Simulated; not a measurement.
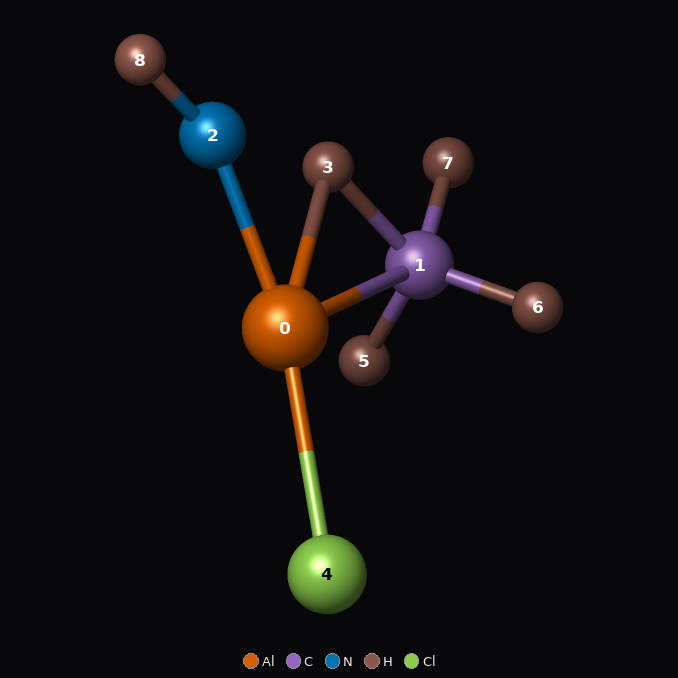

The picture shows the input geometry. Atoms are numbered from 0, in the order of the input.

The calculation was set up as follows.

```yaml
crystal:
  periodic: [false, false, false]
  atoms:
    - {symbol: Al, position_ang: [-0.852341, -0.093600, -0.733295]}
    - {symbol: C, position_ang: [0.721674, 0.638532, 0.546372]}
    - {symbol: N, position_ang: [-0.528425, -1.660812, -0.233384]}
    - {symbol: H, position_ang: [0.380622, -0.586469, 0.416409]}
    - {symbol: Cl, position_ang: [-1.741429, 1.508869, -1.732986]}
    - {symbol: H, position_ang: [0.087943, 1.329391, 1.109493]}
    - {symbol: H, position_ang: [1.233722, 1.171741, -0.260235]}
    - {symbol: H, position_ang: [1.506113, 0.313008, 1.234493]}
    - {symbol: H, position_ang: [-0.807778, -2.620761, -0.346968]}
basis:
  gaussian: {orbitals: def2-SVPD}
hamiltonian: {xc: r2scan, dispersion: d4}
relax: {f_tol: 0.01, max_steps: 60, escape_saddle: false}
```

Command:

```sh
dft run in.yaml --threads 4 --pin off --events-out ev --progress --plain --max-ram 9574MiB
```

What the program printed (its end):

```
mean field -21718.12189775 eV, -798.1262586706 hartree, gradient 1.4e-5 eV, S^2 0.000000; 1 other end points of the search recorded, 0 dependent functions left out
the calculation of the forces begins
reference -21718.12191414 eV, -798.1262592729 hartree; 24, 24 occupied and 107, 107 virtual orbitals, 1169 factors
Total energy: -21718.16512452 eV, -798.1278472249 hartree
Atom 0 at    -0.945629    -0.358718    -0.744620 Å, force     0.000293    -0.000172     0.000718 eV/Å
Atom 1 at     0.892654     0.716017     0.543559 Å, force    -0.001729     0.001035     0.001709 eV/Å
Atom 2 at    -0.811783    -1.858897     0.016926 Å, force     0.000883     0.002693    -0.001755 eV/Å
Atom 3 at     1.099052     0.096999    -0.352358 Å, force     0.000652     0.000722    -0.000470 eV/Å
Atom 4 at    -1.363559     1.375703    -1.874933 Å, force    -0.000487    -0.001300     0.000033 eV/Å
Atom 5 at    -0.136436     0.650391     0.950178 Å, force     0.003683     0.000496    -0.000768 eV/Å
Atom 6 at     1.125712     1.761055     0.320719 Å, force    -0.001450    -0.002793    -0.000281 eV/Å
Atom 7 at     1.528276     0.290018     1.327051 Å, force    -0.001022    -0.000359     0.000344 eV/Å
Atom 8 at    -1.388187    -2.672668    -0.186624 Å, force    -0.000823    -0.000321     0.000470 eV/Å
Dipole moment:     0.296872     0.542682     0.051725 e Å
```

Self-consistency was reached.

Time and hardware: the r2SCAN-D4/def2-SVPD relaxation behind this (9 atoms in its input) took 89 s of wall time on 4 threads of Arm Neoverse V2. The host was shared, so the time is rough. The program was a development build.
